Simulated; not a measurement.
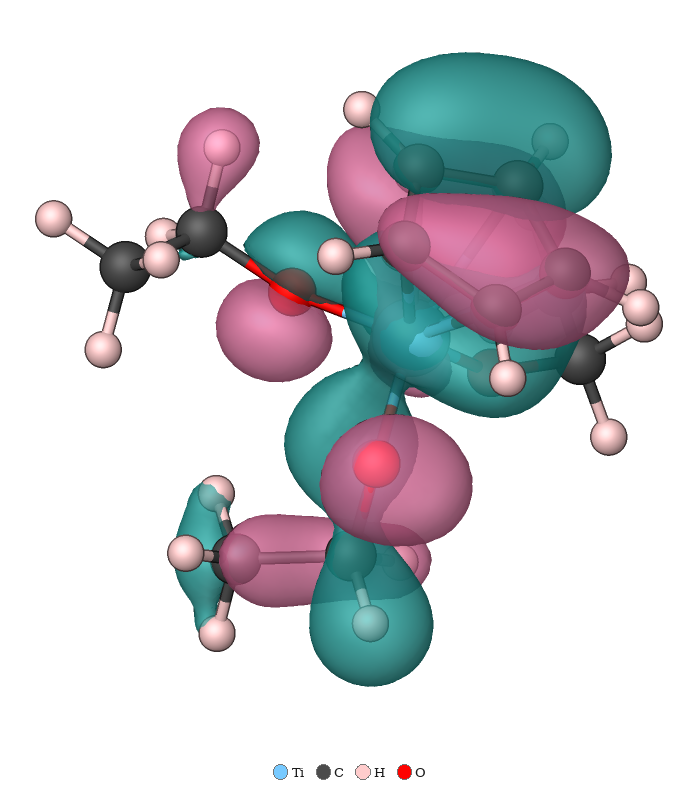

C11H20O3Ti (TiCp(OEt)3). The HOMO at ±0.06 Å⁻³ᐟ² (teal and pink are the two phases), seen at a tilt.

Geometry: PBE-D4/def2-SVP.

These are results of an electronic-structure code, RKS PBE0-D4/def2-TZVP, not measurements.

```yaml
atoms:
  - { symbol: Ti, position_ang: [0.0500, 0.1619, 0.4538] }
  - { symbol: C, position_ang: [0.4509, 0.0688, 2.8287] }
  - { symbol: C, position_ang: [0.2519, -1.2642, 2.3673] }
  - { symbol: C, position_ang: [-1.0974, -1.3755, 1.9123] }
  - { symbol: C, position_ang: [-1.7247, -0.1103, 2.0799] }
  - { symbol: C, position_ang: [-0.7620, 0.7859, 2.6387] }
  - { symbol: H, position_ang: [1.3969, 0.4875, 3.1904] }
  - { symbol: H, position_ang: [1.0102, -2.0567, 2.3470] }
  - { symbol: H, position_ang: [-1.5613, -2.2721, 1.4829] }
  - { symbol: H, position_ang: [-2.7536, 0.1432, 1.7945] }
  - { symbol: H, position_ang: [-0.9224, 1.8486, 2.8606] }
  - { symbol: O, position_ang: [1.8400, 0.5367, 0.3718] }
  - { symbol: C, position_ang: [2.5131, 1.2118, -0.6677] }
  - { symbol: C, position_ang: [2.9116, 0.2698, -1.8005] }
  - { symbol: H, position_ang: [1.8692, 2.0329, -1.0689] }
  - { symbol: H, position_ang: [3.4228, 1.6961, -0.2385] }
  - { symbol: H, position_ang: [3.4695, 0.8157, -2.5890] }
  - { symbol: H, position_ang: [3.5569, -0.5480, -1.4195] }
  - { symbol: H, position_ang: [2.0105, -0.1861, -2.2574] }
  - { symbol: O, position_ang: [-0.7148, 1.6551, -0.2105] }
  - { symbol: C, position_ang: [-1.6849, 2.6584, -0.1588] }
  - { symbol: C, position_ang: [-2.8749, 2.3335, -1.0569] }
  - { symbol: H, position_ang: [-2.0317, 2.8079, 0.8939] }
  - { symbol: H, position_ang: [-1.2218, 3.6232, -0.4751] }
  - { symbol: H, position_ang: [-3.6253, 3.1501, -1.0291] }
  - { symbol: H, position_ang: [-2.5442, 2.1959, -2.1058] }
  - { symbol: H, position_ang: [-3.3666, 1.3946, -0.7299] }
  - { symbol: O, position_ang: [-0.2277, -1.0516, -0.8614] }
  - { symbol: C, position_ang: [-0.3696, -2.3748, -1.2837] }
  - { symbol: C, position_ang: [0.9038, -3.1937, -1.0810] }
  - { symbol: H, position_ang: [-1.2206, -2.8607, -0.7420] }
  - { symbol: H, position_ang: [-0.6521, -2.3755, -2.3648] }
  - { symbol: H, position_ang: [0.7669, -4.2321, -1.4478] }
  - { symbol: H, position_ang: [1.7548, -2.7387, -1.6276] }
  - { symbol: H, position_ang: [1.1767, -3.2378, -0.0061] }
```

Q: Where does this orbital lie, and at what energy?

A: By Hirshfeld shares it lies mainly on O12 (about 20 %), C2 (about 15 %), C5 (about 15 %), C4 (about 10 %), Ti1 (about 5 %) and O28 (about 5 %). Its energy is −6.73 eV.

Run time: the PBE0-D4/def2-TZVP single point behind this (35 atoms in its input) took 10 s (wall time) on one NVIDIA H100 GPU, with 2 threads of AMD EPYC 7R13. The command was `dft run in.yaml --threads 2 --pin off --events-out ev --progress --plain --max-ram 32768MiB --backend cuda --devices 0, --max-vram 18GiB`. The host and GPU were shared with other jobs. The program was a development build.
